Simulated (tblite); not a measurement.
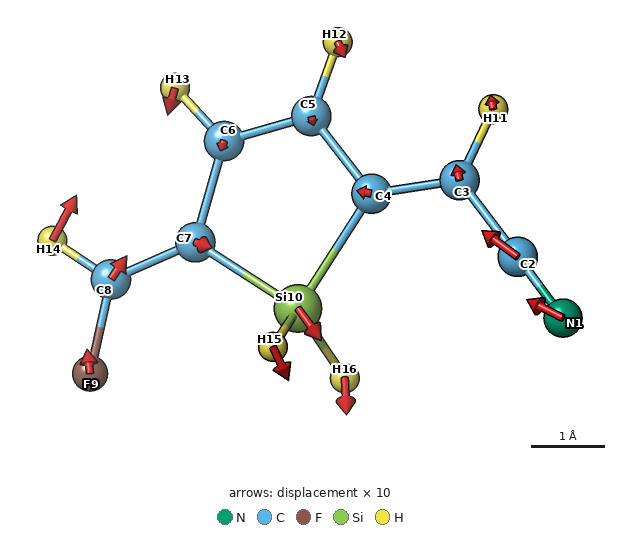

This is a relaxation of C$_{7}$H$_{6}$FNSi. The starting structure is drawn; red arrows show the displacements, 10 times their true length. The two geometries are superimposed by the best rigid fit.

The picture is a ball-and-stick view, seen at a tilt.

Level of theory: GFN2-xTB geometry optimisation, gas phase (tblite). 

### Describe the change and its energy.

The energy falls by 0.108 eV in 31 geometry steps. H14 moves most after the best rigid fit: 0.073 Å. By element the largest moves are H 0.073 Å, C 0.068 Å, N 0.065 Å, Si 0.061 Å, F 0.037 Å. Among the contacts that change: C2–C3 1.442 → 1.399 Å, Si10–H15 1.489 → 1.460 Å, C4–C5 1.470 → 1.441 Å, C7–Si10 1.872 → 1.899 Å. Bond angles that change, for instance: C4–Si10–C7 91.5° → 88.4°, C6–C7–C8 125.8° → 122.7°, C5–C4–Si10 106.4° → 109.0°. Cost: 0.43 s on 1 thread of Arm Neoverse N1, with other jobs on the host.
